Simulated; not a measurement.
# Ir/BeO/Ir: current against voltage, part 5 of 5

What current flows through Ir/BeO/Ir, and is the curve linear and symmetric? Both electrodes are Ir fcc(111); the barrier is BeO wurtzite(0001) (whole bilayers). In the first transport cell, after relaxation, the nearest pair of electrode and barrier is Ir–O at 2.16 Å, along the normal, at the lower face and Ir–Be at 2.50 Å, along the normal, at the upper one. All share a net of side 2.737 Å, which strains the lower electrode by +0.0 % and the barrier by +1.0 %, against typed lattice constants near PBE's. The first steps treat the bulk electrodes alone.

PBE DFT, plane waves, PAW files (the session's first sound run).

So far, transmission at the energy nearest the Fermi level, one spin: step 5 (the open system: T(E)) 3.5e-7.

### 6. A repeat with changed settings: output.current_voltage.kmesh = [36, 36]

This step: PBE DFT, plane waves, PAW files; current against voltage, self-consistent between two reservoirs; changed: output.current_voltage.kmesh = [36, 36].

System of this step: Ir/BeO/Ir. The cell holds 34 atoms: 22 Ir, 6 O and 6 Be. Its edges and angles: a = 2.737 Å, b = 2.737 Å, c = 74.772 Å, α = 90.0°, β = 90.0°, γ = 120.0°. Regions: left electrode, 11 atoms (11 Ir); barrier, 12 atoms (6 O and 6 Be); right electrode, 11 atoms (11 Ir). Vacuum lies along c.

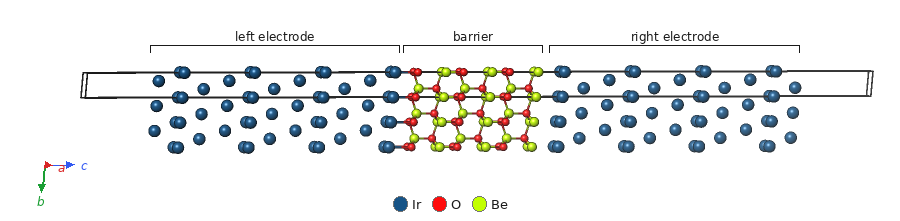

The cell of this step (iridium blue, oxygen red, beryllium green). Bonds to atoms that aren't drawn are left out. 1×3×1 cells are drawn. Some periodic images of atoms are drawn too.

It is meant to test whether the mesh across the current is converged. Where the input is shown as a difference, that is against the step before, not the twin.

input.yaml

```yaml
crystal:
  lattice:
    - [2.737, 0.0, 0.0]
    - [-1.3685, 2.3703115302, 0.0]
    - [0.0, 0.0, 74.7718044643]
  atoms:
    - { symbol: Ir, position: [0.66666667, 0.33333333, 0.0936181767] }
    - { symbol: Ir, position: [0.0, 0.0, 0.1235244436] }
    - { symbol: Ir, position: [0.33333333, 0.66666667, 0.1534307106] }
    - { symbol: Ir, position: [0.66666667, 0.33333333, 0.1833369776] }
    - { symbol: Ir, position: [0.0, 0.0, 0.2132432446] }
    - { symbol: Ir, position: [0.33333333, 0.66666667, 0.2431495116] }
    - { symbol: Ir, position: [0.66666667, 0.33333333, 0.2730557786] }
    - { symbol: Ir, position: [0.0, 0.0, 0.3029620455] }
    - { symbol: Ir, position: [0.33333333, 0.66666667, 0.3328683125] }
    - { symbol: Ir, position: [0.66666667, 0.33333333, 0.3627745795] }
    - { symbol: Ir, position: [0.0, 0.0, 0.3918576476] }
    - { symbol: O, position: [0.0, 0.0, 0.4207814124] }
    - { symbol: Be, position: [0.33333333, 0.66666667, 0.4271434634] }
    - { symbol: O, position: [0.33333333, 0.66666667, 0.449666769] }
    - { symbol: Be, position: [0.0, 0.0, 0.4566344013] }
    - { symbol: O, position: [0.0, 0.0, 0.4790190364] }
    - { symbol: Be, position: [0.33333333, 0.66666667, 0.4859766539] }
    - { symbol: O, position: [0.33333333, 0.66666667, 0.5084233146] }
    - { symbol: Be, position: [0.0, 0.0, 0.5153909469] }
    - { symbol: O, position: [0.0, 0.0, 0.537775582] }
    - { symbol: Be, position: [0.33333333, 0.66666667, 0.5447331995] }
    - { symbol: O, position: [0.33333333, 0.66666667, 0.5671798602] }
    - { symbol: Be, position: [0.0, 0.0, 0.5741126839] }
    - { symbol: Ir, position: [0.0, 0.0, 0.607568696] }
    - { symbol: Ir, position: [0.33333333, 0.66666667, 0.6372254205] }
    - { symbol: Ir, position: [0.66666667, 0.33333333, 0.6671316875] }
    - { symbol: Ir, position: [0.0, 0.0, 0.6970379545] }
    - { symbol: Ir, position: [0.33333333, 0.66666667, 0.7269442214] }
    - { symbol: Ir, position: [0.66666667, 0.33333333, 0.7568504884] }
    - { symbol: Ir, position: [0.0, 0.0, 0.7867567554] }
    - { symbol: Ir, position: [0.33333333, 0.66666667, 0.8166630224] }
    - { symbol: Ir, position: [0.66666667, 0.33333333, 0.8465692894] }
    - { symbol: Ir, position: [0.0, 0.0, 0.8764755564] }
    - { symbol: Ir, position: [0.33333333, 0.66666667, 0.9063818233] }
kpoints:
  mp_grid: { grid: [12, 12, 1] }
scf:
  occupations: { method: fermi_dirac, width: 0.1 }
  max_iter: 150
hamiltonian:
  xc: pbe
output:
  current_voltage:
    bias: [0.2, 0.5, 1.2, 1.5]
    kmesh: [36, 36]
    leads: [[4, 5], [28, 29]]
    electrode_ends: [10, 23]
  write_potential: true
  write_density: true
  volumetric_format: npy
```

The run is started by

```sh
dft run input.yaml --threads 4 --pin off --max-ram 16384MiB --backend cpu --events-out ev --progress --plain --runs-dir out
```

Numbers of over 12 decimals in the logs are rounded to 6 here.

The log of the run:

```text
[...]
Crystal: 34 atoms, lattice volume = 485.085 Å³
Basis set: ecut = 420 eV, 9495 PW (Γ)
Bands: 254, of which v1, the nominal top of the filled ones, is band 211 counted from 1 (210 counted from 0)
Symmetry: 6 space group operations
[...]
k-points: 19 of 144 (time reversal used)
[...]
SCF iter   1: F=—  HF=-266555.316212 eV  |F-HF|=—  |Δ(HF+E_count)|=         —  Δρ=4.75e-2  dr2=3.98e3  ethr=1.77e-3  ⟨swp⟩=7.0  Hψ=19807  notcnv=0  defer=184
[...]
SCF iter  10: F=-266552.420018 eV  HF=-266552.420018 eV  |F-HF|=4.71e-8  |Δ(HF+E_count)|=   1.41e-8  Δρ=1.72e-6  dr2=5.41e-8  ethr=2.37e-11  ⟨swp⟩=12.6  Hψ=16171  notcnv=0
SCF 1 converged in 10 iterations: F = -266552.420018 eV  dr2 = 5.41e-8
[...]
bias +0 V, iteration  1: dr2 2.48e-2 eV, mean Fermi level 17.0043 eV
bias +0 V, iteration  2: dr2 4.64e-3 eV, mean Fermi level 17.0092 eV
bias +0 V, iteration  3: dr2 3.64e-4 eV, mean Fermi level 17.0063 eV
bias +0 V, iteration  4: dr2 1.48e-5 eV, mean Fermi level 17.0067 eV
bias +0 V, iteration  5: dr2 1.50e-6 eV, mean Fermi level 17.0070 eV
bias +0 V, iteration  6: dr2 1.29e-7 eV, mean Fermi level 17.0070 eV
bias +0 V, iteration  7: dr2 1.22e-8 eV, mean Fermi level 17.0071 eV
bias +0.2 V, iteration  1: dr2 1.42e2 eV, mean Fermi level 17.0042 eV
bias +0.2 V, iteration  2: dr2 2.99e1 eV, mean Fermi level 17.0083 eV
bias +0.2 V, iteration  3: dr2 3.27e-1 eV, mean Fermi level 17.0073 eV
bias +0.2 V, iteration  4: dr2 1.12e-3 eV, mean Fermi level 17.0074 eV
bias +0.2 V, iteration  5: dr2 1.97e-5 eV, mean Fermi level 17.0075 eV
bias +0.2 V, iteration  6: dr2 1.03e-6 eV, mean Fermi level 17.0074 eV
bias +0.2 V, iteration  7: dr2 3.67e-7 eV, mean Fermi level 17.0074 eV
bias +0.2 V, iteration  8: dr2 8.16e-8 eV, mean Fermi level 17.0073 eV
bias +0.5 V, iteration  1: dr2 3.53e1 eV, mean Fermi level 17.0069 eV
bias +0.5 V, iteration  2: dr2 6.21e0 eV, mean Fermi level 17.0101 eV
bias +0.5 V, iteration  3: dr2 2.50e-2 eV, mean Fermi level 17.0079 eV
bias +0.5 V, iteration  4: dr2 4.65e-4 eV, mean Fermi level 17.0081 eV
bias +0.5 V, iteration  5: dr2 1.91e-5 eV, mean Fermi level 17.0079 eV
bias +0.5 V, iteration  6: dr2 1.37e-6 eV, mean Fermi level 17.0079 eV
bias +0.5 V, iteration  7: dr2 2.29e-7 eV, mean Fermi level 17.0078 eV
bias +0.5 V, iteration  8: dr2 7.15e-8 eV, mean Fermi level 17.0078 eV
bias +1.2 V, iteration  1: dr2 1.42e2 eV, mean Fermi level 17.0057 eV
bias +1.2 V, iteration  2: dr2 4.26e1 eV, mean Fermi level 17.0165 eV
bias +1.2 V, iteration  3: dr2 9.30e-1 eV, mean Fermi level 17.0079 eV
bias +1.2 V, iteration  4: dr2 1.02e-2 eV, mean Fermi level 17.0103 eV
bias +1.2 V, iteration  5: dr2 8.90e-4 eV, mean Fermi level 17.0082 eV
bias +1.2 V, iteration  6: dr2 3.21e-4 eV, mean Fermi level 17.0086 eV
bias +1.2 V, iteration  7: dr2 5.31e-5 eV, mean Fermi level 17.0086 eV
bias +1.2 V, iteration  8: dr2 3.17e-6 eV, mean Fermi level 17.0085 eV
bias +1.2 V, iteration  9: dr2 1.28e-6 eV, mean Fermi level 17.0086 eV
bias +1.2 V, iteration 10: dr2 4.02e-7 eV, mean Fermi level 17.0085 eV
bias +1.2 V, iteration 11: dr2 3.36e-8 eV, mean Fermi level 17.0085 eV
bias +1.5 V, iteration  1: dr2 7.08e-5 eV, mean Fermi level 17.0089 eV
bias +1.5 V, iteration  2: dr2 2.33e-5 eV, mean Fermi level 17.0091 eV
bias +1.5 V, iteration  3: dr2 6.17e-6 eV, mean Fermi level 17.0092 eV
bias +1.5 V, iteration  4: dr2 2.71e-7 eV, mean Fermi level 17.0093 eV
bias +1.5 V, iteration  5: dr2 3.27e-8 eV, mean Fermi level 17.0093 eV
transmission: 752 of 7493 steps passed
transmission: 1501 of 7493 steps passed
[...]
transmission: 7493 of 7493 steps passed
[...]
SCF converged after 10 iterations
Free energy (F): -266552.420018 eV
[...]
Internal energy: -266551.738650 eV  (E = F + TS)
E sigma→0 (E₀):  -266552.079334 eV
Entropy (-TS):   -0.681367 eV (-20.040 meV/atom)
Fermi energy:    17.004339 eV
[...]
--- Band table (eV; the first three rows and the last of 19) ---
  k-point 0: bands = [... 207 lower, 15.8523, 15.8523, 15.8548, 15.8548, 15.8809, 15.8809, 15.8993, 15.9620, ... 39 higher]
  k-point 1: bands = [... 207 lower, 15.7183, 15.7730, 15.7842, 15.8189, 15.8870, 15.9324, 15.9624, 15.9976, ... 39 higher]
  k-point 2: bands = [... 207 lower, 15.3879, 15.4095, 15.5768, 15.6703, 15.7004, 15.7166, 15.9393, 15.9574, ... 39 higher]
  k-point 18: bands = [... 207 lower, 17.1894, 17.2213, 17.3820, 17.4025, 17.4033, 17.4112, 17.4166, 17.4651, ... 39 higher]
--- Current–voltage curve ---
[...]
electrodes : end at 29.30 and 45.43 Å
  density    : 287 bands, filled at a thermal energy of 1.000e-1 eV; current at 300 K
[...]
At 0 V the conductance is 2.7123e-11 S, 4.1809e8 S/m².
```

Wall time 42 min (4 threads of Arm Neoverse V1, shared host); peak memory 4.1 GiB; 2.4 h of CPU time.

This step gave:

- free energy: -266552.4200 eV
- Fermi energy: 17.00 eV
- conductance at zero bias: 4.18e8 S/m²

Checks by voltage:

| bias (V) | current density (ampere/m²) | current on every other mesh point (ampere) | drop across the junction (V) | electrons moved | electrons in bound states | misfit, lower lead (eV) | misfit, upper lead (eV) | iterations |
| --- | --- | --- | --- | --- | --- | --- | --- | --- |
| 0 | 0 | 0 | 0 | 0 | 0 | 0.03519 | 0.03385 | 7 |
| 0.2 | 80407700 | 5.20e-12 | 0.1991 | 5.63e-4 | 2.06e-5 | 0.0354 | 0.03318 | 8 |
| 0.5 | 2.83e8 | 1.51e-11 | 0.4979 | 0.001402 | 5.90e-5 | 0.03571 | 0.03218 | 8 |
| 1.2 | 3.28e8 | 2.14e-11 | 1.195 | 0.003351 | 1.93e-4 | 0.03643 | 0.03013 | 11 |
| 1.5 | 4.00e8 | 2.64e-11 | 1.494 | 0.004189 | 2.73e-4 | 0.03671 | 0.02939 | 5 |

Cell area 6.488 Å^2. The current through one cell by bias:

| bias (V) | current through one cell (pA) |
| --- | --- |
| 0.000 | 0 |
| 0.200 | 5.22 |
| 0.500 | 18.3 |
| 1.200 | 21.3 |
| 1.500 | 25.9 |

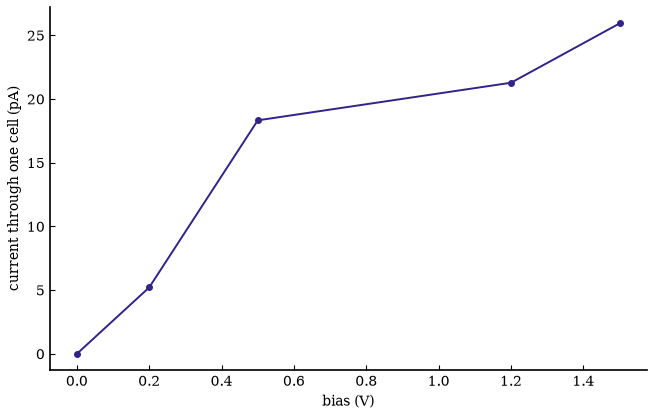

Current through one cell, plotted against bias.

Bias 0 V. Transmission and channels, zone mean against energy, zero at the mean Fermi level:

| energy (eV) | transmission | channels, left | channels, right |
| --- | --- | --- | --- |
| -0.259 | 4.7e-7 | 1.51 | 1.51 |
| -0.233 | 3.5e-7 | 1.52 | 1.52 |
| -0.207 | 3.5e-7 | 1.52 | 1.52 |
| -0.181 | 3.6e-7 | 1.52 | 1.52 |
| -0.155 | 3.5e-7 | 1.56 | 1.56 |
| -0.129 | 3.4e-7 | 1.56 | 1.56 |
| -0.103 | 3.4e-7 | 1.57 | 1.57 |
| -0.078 | 3.4e-7 | 1.55 | 1.55 |
| -0.052 | 3.4e-7 | 1.56 | 1.56 |
| -0.026 | 3.5e-7 | 1.58 | 1.58 |
| 0.000 | 3.5e-7 | 1.59 | 1.59 |
| 0.026 | 3.5e-7 | 1.61 | 1.61 |
| 0.052 | 3.6e-7 | 1.61 | 1.61 |
| 0.078 | 3.7e-7 | 1.61 | 1.61 |
| 0.103 | 3.7e-7 | 1.59 | 1.59 |
| 0.129 | 3.6e-7 | 1.58 | 1.58 |
| 0.155 | 3.6e-7 | 1.60 | 1.60 |
| 0.181 | 3.5e-7 | 1.62 | 1.62 |
| 0.207 | 3.4e-7 | 1.65 | 1.65 |
| 0.233 | 3.4e-7 | 1.70 | 1.70 |
| 0.259 | 3.4e-7 | 1.69 | 1.69 |

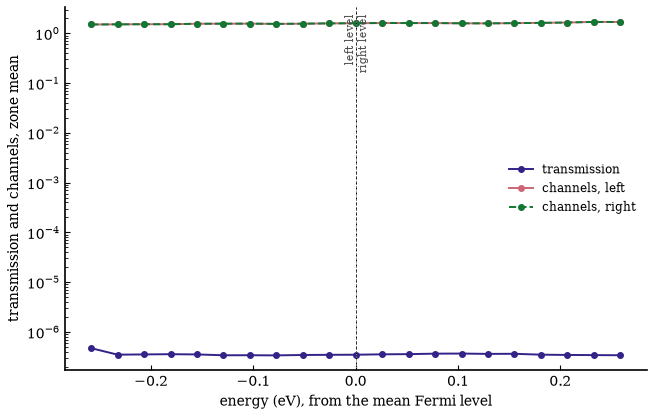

Transmission and channels, zone mean, plotted against energy.

Bias 1.5 V. The transmission and channels, zone mean by energy, zero at the mean Fermi level:

| energy (eV) | transmission | channels, left | channels, right |
| --- | --- | --- | --- |
| -1.008 | 2.0e-6 | 1.77 | 1.51 |
| -0.853 | 1.1e-6 | 1.88 | 1.58 |
| -0.801 | 7.9e-7 | 1.83 | 1.55 |
| -0.595 | 4.0e-7 | 1.69 | 1.60 |
| -0.388 | 2.1e-7 | 1.51 | 1.71 |
| -0.207 | 1.6e-7 | 1.56 | 1.94 |
| -0.026 | 1.1e-7 | 1.48 | 1.97 |
| 0.000 | 1.1e-7 | 1.47 | 1.96 |
| 0.207 | 1.2e-7 | 1.53 | 1.50 |
| 0.388 | 1.5e-7 | 1.46 | 1.17 |
| 0.595 | 2.3e-7 | 1.56 | 0.938 |
| 0.801 | 2.7e-7 | 1.61 | 0.678 |
| 1.008 | 3.4e-7 | 1.69 | 0.745 |

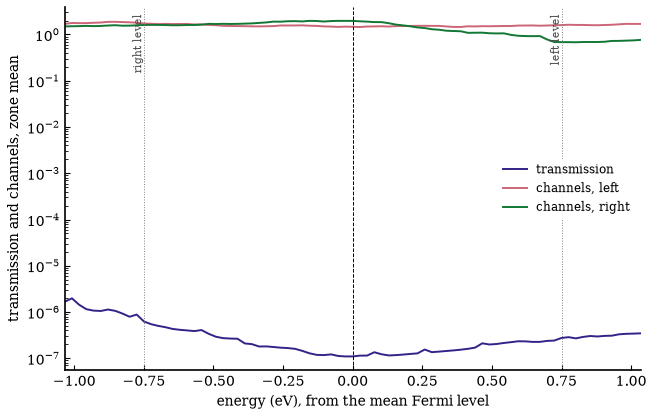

Transmission and channels, zone mean, plotted against energy.

The Hartree potential energy less that at 0 V, planar mean by z:

| z (Å) | 0.2 V (eV) | 0.5 V (eV) | 1.2 V (eV) | 1.5 V (eV) |
| --- | --- | --- | --- | --- |
| 0 | -6.6e-4 | -0.00173 | -9.8e-4 | -0.003 |
| 10 | 0.100 | 0.251 | 0.602 | 0.753 |
| 20 | 0.100 | 0.251 | 0.601 | 0.752 |
| 30 | 0.0985 | 0.246 | 0.591 | 0.739 |
| 40 | -0.0424 | -0.106 | -0.255 | -0.319 |
| 50 | -0.0997 | -0.249 | -0.598 | -0.748 |
| 60 | -0.0993 | -0.248 | -0.597 | -0.746 |
| 70 | -0.0880 | -0.222 | -0.526 | -0.660 |

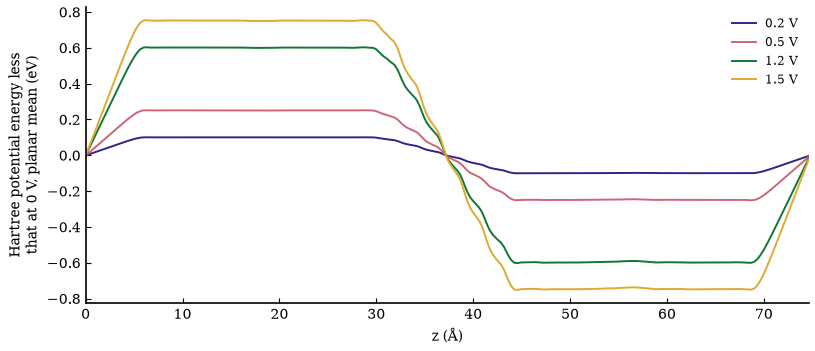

Hartree potential energy less that at 0 V, planar mean, plotted against z.

The zero-bias conductance is 4.2e8 S/m² against 4.2e8 S/m² in the twin: a change of -1 %.

### 7. Summary of results

| Quantity | Value |
| --- | --- |
| conductance at zero bias | 4.2e8 S/m² |
| current density at +0.2 V | 8.0e7 A/m² |
| current density at +0.5 V | 2.9e8 A/m² |
| current density at +1.2 V | 3.3e8 A/m² |
| current density at +1.5 V | 3.9e8 A/m² |

At 1.5 V the junction carries 3.9e8 A/m². Against the linear law (zero-bias conductance times bias) the currents are 0.94 (+0.2 V), 1.4 (+0.5 V), 0.64 (+1.2 V) and 0.62 (+1.5 V) times as large. At the Fermi level the layers of the barrier in the wide-window run (12 planes) hold from 5.9e-6 to 0.058 states an eV and atom. On every other mesh point the current differs by up to 27 %, and the leads' misfit reaches 37 meV; ratios near 1 within such errors aren't resolved. Between 100 and 100 % of the bias drops across the junction. No spin-orbit coupling, phonons, disorder or image charges enter; the interfaces are ordered, one cell wide and lattice-matched by strain. Semilocal gaps are too small, which can bring a band edge of the barrier nearer to the Fermi level than it is.

[Logs are printed without paths, hosts, clocks, repeated set-up lines and the standing remarks that a program may print on its own settings, such as how far it seeks lower states.]

[Hosts, paths, dates, database ids (printed as entryN), source tags and the programs' standing remarks are cut or masked in the printed files.]
